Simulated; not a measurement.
# How the atoms sit in Tl₂S

Tl₂S, orthorhombic, space group Pmmn (No. 59), a = 3.866 Å, b = 6.940 Å and c = 6.303 Å. Cell and atoms were relaxed with LDA.

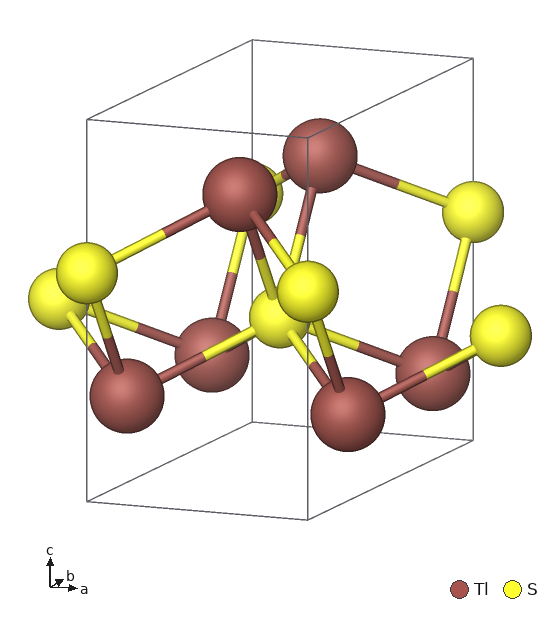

Thin lines mark the conventional cell. Atoms beyond the cell are drawn where they complete the neighbours of those inside.

Each Tl has three S neighbours, 2.86–2.89 Å away. Each S is bound to six Tl. The bonds drawn link the atoms into layers; none run from one layer to the next.

The conventional cell holds 2 formula units in 169.1 Å³, which makes a density of 8.66 g/cm³. This arrangement was built for the calculation; it isn't taken from a measured crystal.

Cost of the run (cell relaxation, LDA, Tl2S, 6 atoms, k-mesh 6×6×6, cutoff 420 eV): 3.9 min of wall time on 4 threads of AMD EPYC 7R43 (Zen 3), shared host.
